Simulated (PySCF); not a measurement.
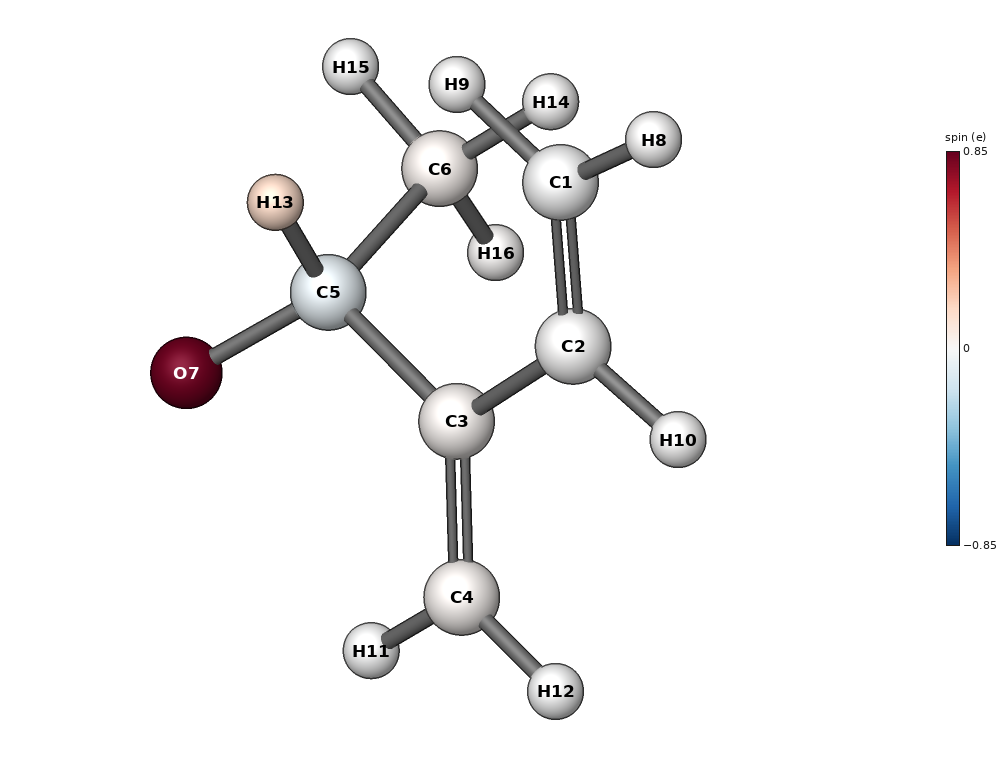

Atoms are coloured by their Mulliken spin populations. Charge 0, doublet. The geometry was computed by an optimisation with GFN2-xTB. No frequency run is at hand to confirm it as a minimum. Level of theory: UKS B3LYP, pcH-1 on C H O, non-relativistic (PySCF 2.14.0).

Give the Mulliken spin populations atom by atom.

```csv
atom,value (e)
C1,0.00
C2,0.00
C3,0.03
C4,0.03
C5,−0.07
C6,0.03
O7,0.83
H8,0.00
H9,0.00
H10,0.00
H11,0.00
H12,0.00
H13,0.16
H14,0.00
H15,0.00
H16,0.01
```

The run warned: orbitally degenerate or nearly so: second-order g, spin-orbit hyperfine and D do not apply.

Mulliken values depend strongly on the basis set.

Time and hardware: the PySCF run behind this (16 atoms in its input) needed 82 s on one thread of Arm Neoverse V1, with a peak memory of 0.97 GiB. The host was shared with other jobs.
